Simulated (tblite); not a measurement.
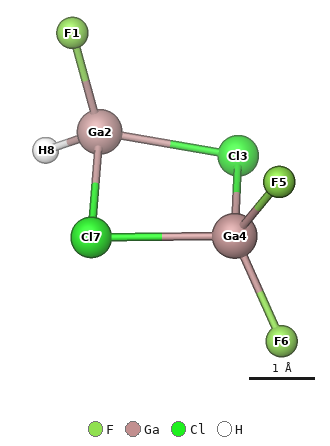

*The starting structure (ball-and-stick view, seen at a tilt; atoms are numbered from 1 in the order of the input). Sticks mark near contacts.*

# Geometry relaxation of Ga₂HCl₂F₃ (part 1 of 2)

System: Ga₂HCl₂F₃, SMILES [F][GaH-]1[Cl+][Ga-]([F])([F])[Cl+]1.
Method: GFN2-xTB geometry optimisation, gas phase (tblite 0.8.0).

It belongs to a series of runs on one base structure; here: H on Ga replaced by F.

**What the program printed**
```
step      E/eV     max force
  0    -722.46238    1.280
  1    -722.52102    0.890
  2    -722.57818    0.168
  3    -722.57954    0.160
  4    -722.58565    0.137
  5    -722.58726    0.143
  6    -722.59006    0.157
  7    -722.59252    0.183
  8    -722.59556    0.166
  9    -722.59855    0.174
 10    -722.60171    0.193
 11    -722.60469    0.169
 12    -722.60735    0.134
 13    -722.61013    0.240
 14    -722.61437    0.311
 15    -722.62075    0.310
 16    -722.62875    0.282
 17    -722.63722    0.265
 18    -722.64409    0.261
 19    -722.64848    0.223
 20    -722.65191    0.161
 21    -722.65393    0.124
 22    -722.65500    0.085
 23    -722.65574    0.069
 24    -722.65649    0.071
 25    -722.65719    0.086
 26    -722.65778    0.082
 27    -722.65833    0.084
 28    -722.65894    0.077
 29    -722.65953    0.073
 30    -722.66000    0.076
 31    -722.66036    0.066
 32    -722.66068    0.050
 33    -722.66093    0.033
 34    -722.66104    0.032
 35    -722.66111    0.026
 36    -722.66117    0.028
 37    -722.66126    0.030
 38    -722.66141    0.035
 39    -722.66161    0.039
 40    -722.66179    0.028
 41    -722.66187    0.014
 42    -722.66189    0.009
```

**Trajectory as extended XYZ (Å, eV, eV/Å), 43 frames, from step=0 to step=42**
```
8
Properties=species:S:1:pos:R:3:forces:R:3 step=0 energy=-722.46238
F    -2.5647    1.0035    0.3496    0.1540  -0.3120  -0.0370
Ga   -1.4977   -0.4088    0.3364   -1.1830  -0.4520   0.1860
Cl    0.0939   -0.3770   -1.1675    0.1690  -0.0240  -0.8550
Ga    1.4642    0.3219    0.3873    0.8870   0.3110   0.1860
F     1.8032    2.0630    0.2530   -0.0350  -0.4410   0.0270
F     2.9927   -0.6054    0.5184   -0.5260   0.2200  -0.0440
Cl   -0.0051   -0.1897    1.9664    0.1560   0.0840   0.5560
H    -2.2774   -1.7982    0.3666    0.3770   0.6130  -0.0190
8
Properties=species:S:1:pos:R:3:forces:R:3 step=1 energy=-722.52102
F    -2.5625    0.9991    0.3490    0.0910  -0.2450  -0.0340
Ga   -1.5146   -0.4152    0.3391   -0.8110  -0.3400   0.1400
Cl    0.0963   -0.3773   -1.1797    0.1260   0.0100  -0.6260
Ga    1.4769    0.3263    0.3900    0.5710   0.2000   0.1390
F     1.8027    2.0568    0.2534   -0.0040  -0.3120   0.0210
F     2.9852   -0.6022    0.5178   -0.3790   0.1450  -0.0300
Cl   -0.0029   -0.1885    1.9744    0.1310   0.0850   0.4020
H    -2.2720   -1.7894    0.3663    0.2740   0.4560  -0.0120
8
Properties=species:S:1:pos:R:3:forces:R:3 step=2 energy=-722.57818
F    -2.5581    0.9872    0.3474   -0.0550  -0.0720  -0.0270
Ga   -1.5539   -0.4317    0.3459    0.0710   0.0630   0.0480
Cl    0.1024   -0.3768   -1.2100    0.0340   0.0760  -0.1460
Ga    1.5046    0.3360    0.3967   -0.1540  -0.0330   0.0370
F     1.8025    2.0416    0.2544    0.0670   0.0150   0.0020
F     2.9668   -0.5952    0.5163    0.0020  -0.0640   0.0050
Cl    0.0035   -0.1844    1.9939    0.0670   0.0800   0.0760
H    -2.2587   -1.7673    0.3657   -0.0320  -0.0640   0.0050
8
Properties=species:S:1:pos:R:3:forces:R:3 step=3 energy=-722.57954
F    -2.5589    0.9863    0.3470   -0.0570  -0.0660  -0.0260
Ga   -1.5528   -0.4307    0.3465    0.0590   0.0300   0.0420
Cl    0.1029   -0.3758   -1.2119    0.0280   0.0750  -0.1380
Ga    1.5023    0.3355    0.3972   -0.1160  -0.0270   0.0310
F     1.8034    2.0419    0.2545    0.0630  -0.0010   0.0040
F     2.9669   -0.5961    0.5164   -0.0210  -0.0510   0.0040
Cl    0.0044   -0.1833    1.9948    0.0590   0.0770   0.0790
H    -2.2592   -1.7683    0.3658   -0.0150  -0.0380   0.0060
8
Properties=species:S:1:pos:R:3:forces:R:3 step=4 energy=-722.58565
F    -2.5655    0.9770    0.3436   -0.0740  -0.0190  -0.0180
Ga   -1.5479   -0.4271    0.3524    0.0820  -0.1090  -0.0120
Cl    0.1069   -0.3664   -1.2315   -0.0270   0.0780  -0.0140
Ga    1.4888    0.3327    0.4016    0.0590  -0.0020  -0.0350
F     1.8113    2.0412    0.2549    0.0400  -0.0670   0.0120
F     2.9638   -0.6023    0.5168   -0.1240   0.0050   0.0000
Cl    0.0124   -0.1734    2.0059   -0.0100   0.0550   0.0540
H    -2.2607   -1.7724    0.3664    0.0540   0.0590   0.0120
8
Properties=species:S:1:pos:R:3:forces:R:3 step=5 energy=-722.58726
F    -2.5690    0.9729    0.3420   -0.0660  -0.0220  -0.0150
Ga   -1.5458   -0.4277    0.3546    0.0980  -0.1010  -0.0280
Cl    0.1082   -0.3617   -1.2397   -0.0440   0.0800   0.0410
Ga    1.4853    0.3319    0.4029    0.0750   0.0030  -0.0570
F     1.8148    2.0396    0.2553    0.0360  -0.0710   0.0130
F     2.9603   -0.6044    0.5169   -0.1290   0.0060   0.0000
Cl    0.0154   -0.1688    2.0114   -0.0330   0.0470   0.0310
H    -2.2601   -1.7725    0.3668    0.0630   0.0600   0.0150
8
Properties=species:S:1:pos:R:3:forces:R:3 step=6 energy=-722.59006
F    -2.5767    0.9649    0.3388   -0.0270  -0.0590  -0.0100
Ga   -1.5395   -0.4305    0.3578    0.0970  -0.0350  -0.0470
Cl    0.1094   -0.3513   -1.2532   -0.0630   0.0800   0.1200
Ga    1.4804    0.3304    0.4038    0.0590   0.0110  -0.0810
F     1.8221    2.0351    0.2563    0.0330  -0.0590   0.0130
F     2.9512   -0.6082    0.5172   -0.1040  -0.0130   0.0030
Cl    0.0199   -0.1593    2.0217   -0.0620   0.0350  -0.0160
H    -2.2578   -1.7717    0.3679    0.0690   0.0400   0.0180
8
Properties=species:S:1:pos:R:3:forces:R:3 step=7 energy=-722.59252
F    -2.5840    0.9569    0.3359    0.0190  -0.1040  -0.0070
Ga   -1.5312   -0.4336    0.3593    0.0550   0.0410  -0.0460
Cl    0.1089   -0.3405   -1.2617   -0.0680   0.0750   0.1520
Ga    1.4771    0.3293    0.4026    0.0200   0.0190  -0.0780
F     1.8291    2.0302    0.2575    0.0350  -0.0340   0.0100
F     2.9414   -0.6119    0.5174   -0.0620  -0.0440   0.0050
Cl    0.0222   -0.1505    2.0299   -0.0720   0.0280  -0.0540
H    -2.2544   -1.7705    0.3693    0.0730   0.0170   0.0200
8
Properties=species:S:1:pos:R:3:forces:R:3 step=8 energy=-722.59556
F    -2.5924    0.9457    0.3323    0.0680  -0.1470  -0.0060
Ga   -1.5190   -0.4366    0.3597   -0.0270   0.1120  -0.0270
Cl    0.1062   -0.3262   -1.2667   -0.0610   0.0650   0.1400
Ga    1.4738    0.3283    0.3990   -0.0340   0.0270  -0.0490
F     1.8380    2.0237    0.2590    0.0400   0.0080   0.0040
F     2.9283   -0.6171    0.5179   -0.0020  -0.0850   0.0070
Cl    0.0228   -0.1397    2.0376   -0.0650   0.0250  -0.0890
H    -2.2487   -1.7686    0.3714    0.0810  -0.0050   0.0190
8
Properties=species:S:1:pos:R:3:forces:R:3 step=9 energy=-722.59855
F    -2.5990    0.9329    0.3290    0.0870  -0.1510  -0.0070
Ga   -1.5073   -0.4378    0.3589   -0.1110   0.1300   0.0070
Cl    0.1019   -0.3115   -1.2667   -0.0450   0.0520   0.0840
Ga    1.4708    0.3278    0.3939   -0.0650   0.0290  -0.0010
F     1.8470    2.0178    0.2606    0.0480   0.0500  -0.0020
F     2.9158   -0.6236    0.5185    0.0420  -0.1160   0.0070
Cl    0.0213   -0.1294    2.0421   -0.0470   0.0250  -0.1050
H    -2.2414   -1.7668    0.3739    0.0900  -0.0190   0.0160
8
Properties=species:S:1:pos:R:3:forces:R:3 step=10 energy=-722.60171
F    -2.6041    0.9172    0.3255    0.0640  -0.1010  -0.0100
Ga   -1.4972   -0.4370    0.3579   -0.1650   0.0890   0.0460
Cl    0.0962   -0.2955   -1.2638   -0.0260   0.0390   0.0020
Ga    1.4670    0.3280    0.3884   -0.0570   0.0230   0.0530
F     1.8569    2.0127    0.2622    0.0540   0.0830  -0.0070
F     2.9037   -0.6324    0.5192    0.0580  -0.1290   0.0050
Cl    0.0183   -0.1186    2.0441   -0.0240   0.0280  -0.1030
H    -2.2318   -1.7650    0.3767    0.0970  -0.0330   0.0130
8
Properties=species:S:1:pos:R:3:forces:R:3 step=11 energy=-722.60469
F    -2.6079    0.9001    0.3219   -0.0030  -0.0040  -0.0130
Ga   -1.4911   -0.4348    0.3582   -0.1540   0.0080   0.0700
Cl    0.0903   -0.2792   -1.2620   -0.0160   0.0290  -0.0630
Ga    1.4625    0.3287    0.3844   -0.0080   0.0150   0.0900
F     1.8678    2.0093    0.2636    0.0550   0.0950  -0.0090
F     2.8929   -0.6434    0.5200    0.0410  -0.1170   0.0010
Cl    0.0151   -0.1074    2.0444   -0.0100   0.0300  -0.0880
H    -2.2205   -1.7638    0.3797    0.0940  -0.0560   0.0120
8
Properties=species:S:1:pos:R:3:forces:R:3 step=12 energy=-722.60735
F    -2.6124    0.8831    0.3179   -0.0840   0.1040  -0.0140
Ga   -1.4884   -0.4327    0.3604   -0.0890  -0.0700   0.0680
Cl    0.0850   -0.2625   -1.2638   -0.0150   0.0240  -0.0810
Ga    1.4577    0.3295    0.3829    0.0590   0.0130   0.0930
F     1.8797    2.0075    0.2648    0.0500   0.0810  -0.0080
F     2.8827   -0.6563    0.5208    0.0050  -0.0920  -0.0030
Cl    0.0128   -0.0954    2.0444   -0.0080   0.0280  -0.0670
H    -2.2081   -1.7639    0.3828    0.0830  -0.0890   0.0130
8
Properties=species:S:1:pos:R:3:forces:R:3 step=13 energy=-722.61013
F    -2.6194    0.8665    0.3131   -0.1490   0.1870  -0.0140
Ga   -1.4868   -0.4317    0.3644   -0.0120  -0.1090   0.0420
Cl    0.0795   -0.2435   -1.2692   -0.0190   0.0220  -0.0590
Ga    1.4531    0.3305    0.3834    0.1240   0.0200   0.0680
F     1.8939    2.0067    0.2660    0.0400   0.0490  -0.0040
F     2.8714   -0.6720    0.5216   -0.0350  -0.0620  -0.0060
Cl    0.0110   -0.0812    2.0446   -0.0140   0.0250  -0.0430
H    -2.1935   -1.7659    0.3864    0.0660  -0.1320   0.0150
8
Properties=species:S:1:pos:R:3:forces:R:3 step=14 energy=-722.61437
F    -2.6334    0.8445    0.3054   -0.1950   0.2420  -0.0110
Ga   -1.4844   -0.4322    0.3714    0.0590  -0.1010  -0.0100
Cl    0.0705   -0.2136   -1.2785   -0.0180   0.0210  -0.0030
Ga    1.4485    0.3327    0.3852    0.1910   0.0360   0.0120
F     1.9166    2.0062    0.2678    0.0230  -0.0040   0.0030
F     2.8530   -0.6975    0.5226   -0.0790  -0.0230  -0.0080
Cl    0.0078   -0.0588    2.0441   -0.0200   0.0200  -0.0030
H    -2.1696   -1.7719    0.3923    0.0390  -0.1920   0.0200
8
Properties=species:S:1:pos:R:3:forces:R:3 step=15 energy=-722.62075
F    -2.6581    0.8154    0.2934   -0.1980   0.2380  -0.0020
Ga   -1.4807   -0.4343    0.3813    0.0840  -0.0260  -0.0900
Cl    0.0555   -0.1673   -1.2902   -0.0020   0.0190   0.0810
Ga    1.4463    0.3373    0.3877    0.2400   0.0500  -0.0730
F     1.9520    2.0060    0.2706    0.0020  -0.0720   0.0130
F     2.8235   -0.7380    0.5241   -0.1210   0.0270  -0.0100
Cl    0.0013   -0.0243    2.0412   -0.0140   0.0200   0.0570
H    -2.1308   -1.7854    0.4020    0.0090  -0.2570   0.0260
8
Properties=species:S:1:pos:R:3:forces:R:3 step=16 energy=-722.62875
F    -2.6907    0.7856    0.2792   -0.1440   0.1640   0.0110
Ga   -1.4782   -0.4372    0.3913    0.0310   0.0780  -0.1760
Cl    0.0354   -0.1109   -1.2984    0.0380   0.0160   0.1590
Ga    1.4510    0.3449    0.3895    0.2240   0.0400  -0.1520
F     1.9952    2.0062    0.2741   -0.0130  -0.1250   0.0220
F     2.7861   -0.7885    0.5258   -0.1440   0.0780  -0.0130
Cl   -0.0094    0.0171    2.0341    0.0190   0.0300   0.1210
H    -2.0803   -1.8077    0.4147   -0.0100  -0.2800   0.0280
8
Properties=species:S:1:pos:R:3:forces:R:3 step=17 energy=-722.63722
F    -2.7216    0.7660    0.2675   -0.0660   0.0580   0.0260
Ga   -1.4803   -0.4392    0.3961   -0.0680   0.1300  -0.2210
Cl    0.0163   -0.0623   -1.2972    0.0890   0.0130   0.1850
Ga    1.4645    0.3538    0.3886    0.1070  -0.0030  -0.1750
F     2.0326    2.0065    0.2774   -0.0050  -0.1230   0.0240
F     2.7515   -0.8333    0.5268   -0.1250   0.1010  -0.0140
Cl   -0.0216    0.0525    2.0244    0.0750   0.0470   0.1530
H    -2.0324   -1.8346    0.4268   -0.0080  -0.2230   0.0230
8
Properties=species:S:1:pos:R:3:forces:R:3 step=18 energy=-722.64409
F    -2.7419    0.7594    0.2615   -0.0040  -0.0250   0.0310
Ga   -1.4849   -0.4395    0.3934   -0.1470   0.1100  -0.1850
Cl    0.0057   -0.0342   -1.2888    0.1240   0.0130   0.1450
Ga    1.4792    0.3600    0.3841   -0.0630  -0.0400  -0.1280
F     2.0540    2.0048    0.2797    0.0250  -0.0690   0.0170
F     2.7281   -0.8578    0.5270   -0.0600   0.0700  -0.0150
Cl   -0.0291    0.0731    2.0187    0.1150   0.0560   0.1230
H    -2.0021   -1.8564    0.4347    0.0100  -0.1160   0.0130
8
Properties=species:S:1:pos:R:3:forces:R:3 step=19 energy=-722.64848
F    -2.7564    0.7512    0.2575    0.0280  -0.0610   0.0290
Ga   -1.4858   -0.4386    0.3884   -0.1810   0.0650  -0.1120
Cl    0.0016   -0.0132   -1.2835    0.1240   0.0080   0.0930
Ga    1.4846    0.3622    0.3777   -0.1520  -0.0400  -0.0580
F     2.0697    2.0000    0.2819    0.0430  -0.0290   0.0080
F     2.7093   -0.8717    0.5270   -0.0070   0.0320  -0.0170
Cl   -0.0305    0.0897    2.0213    0.1100   0.0490   0.0540
H    -1.9834   -1.8702    0.4400    0.0350  -0.0230   0.0020
8
Properties=species:S:1:pos:R:3:forces:R:3 step=20 energy=-722.65191
F    -2.7706    0.7369    0.2531    0.0250  -0.0530   0.0230
Ga   -1.4864   -0.4367    0.3832   -0.1570   0.0040  -0.0300
Cl   -0.0005    0.0107   -1.2806    0.0960  -0.0040   0.0430
Ga    1.4833    0.3631    0.3708   -0.1580  -0.0260   0.0180
F     2.0877    1.9935    0.2844    0.0470  -0.0180   0.0010
F     2.6890   -0.8861    0.5268    0.0150   0.0170  -0.0220
Cl   -0.0291    0.1093    2.0271    0.0760   0.0310  -0.0240
H    -1.9643   -1.8812    0.4454    0.0560   0.0490  -0.0080
8
Properties=species:S:1:pos:R:3:forces:R:3 step=21 energy=-722.65393
F    -2.7796    0.7242    0.2501   -0.0140  -0.0140   0.0160
Ga   -1.4890   -0.4352    0.3801   -0.0780  -0.0380   0.0210
Cl   -0.0004    0.0277   -1.2794    0.0540  -0.0160   0.0120
Ga    1.4786    0.3632    0.3668   -0.1050  -0.0120   0.0650
F     2.1014    1.9883    0.2862    0.0410  -0.0280  -0.0020
F     2.6750   -0.8961    0.5264    0.0090   0.0250  -0.0280
Cl   -0.0267    0.1238    2.0311    0.0330   0.0150  -0.0700
H    -1.9502   -1.8865    0.4489    0.0600   0.0690  -0.0140
8
Properties=species:S:1:pos:R:3:forces:R:3 step=22 energy=-722.65500
F    -2.7852    0.7155    0.2483   -0.0470   0.0180   0.0130
Ga   -1.4921   -0.4349    0.3795   -0.0040  -0.0400   0.0320
Cl   -0.0001    0.0384   -1.2794    0.0220  -0.0260   0.0050
Ga    1.4741    0.3634    0.3663   -0.0430  -0.0050   0.0730
F     2.1109    1.9850    0.2872    0.0310  -0.0450  -0.0020
F     2.6667   -0.9027    0.5258   -0.0080   0.0430  -0.0310
Cl   -0.0253    0.1331    2.0317   -0.0010   0.0050  -0.0760
H    -1.9399   -1.8884    0.4509    0.0510   0.0490  -0.0140
8
Properties=species:S:1:pos:R:3:forces:R:3 step=23 energy=-722.65574
F    -2.7898    0.7104    0.2474   -0.0610   0.0300   0.0130
Ga   -1.4950   -0.4354    0.3799    0.0440  -0.0130   0.0230
Cl    0.0002    0.0448   -1.2790    0.0000  -0.0320   0.0040
Ga    1.4710    0.3637    0.3676    0.0010   0.0000   0.0620
F     2.1177    1.9825    0.2878    0.0240  -0.0540  -0.0010
F     2.6613   -0.9067    0.5247   -0.0180   0.0530  -0.0310
Cl   -0.0248    0.1392    2.0297   -0.0260   0.0000  -0.0570
H    -1.9315   -1.8890    0.4520    0.0360   0.0160  -0.0120
8
Properties=species:S:1:pos:R:3:forces:R:3 step=24 energy=-722.65649
F    -2.7966    0.7057    0.2465   -0.0540   0.0210   0.0150
Ga   -1.4978   -0.4361    0.3807    0.0640   0.0300   0.0040
Cl   -0.0002    0.0520   -1.2776   -0.0170  -0.0370   0.0010
Ga    1.4688    0.3644    0.3701    0.0330   0.0040   0.0400
F     2.1264    1.9790    0.2885    0.0210  -0.0560   0.0010
F     2.6544   -0.9113    0.5230   -0.0190   0.0550  -0.0290
Cl   -0.0255    0.1465    2.0258   -0.0470  -0.0010  -0.0220
H    -1.9203   -1.8907    0.4533    0.0190  -0.0160  -0.0100
```

The GFN2-xTB geometry optimisation behind this (8 atoms in its input) needed 0.31 s on one thread of Arm Neoverse V1, with a peak memory of 0.18 GiB. The host was shared with other jobs, which can slow a run.
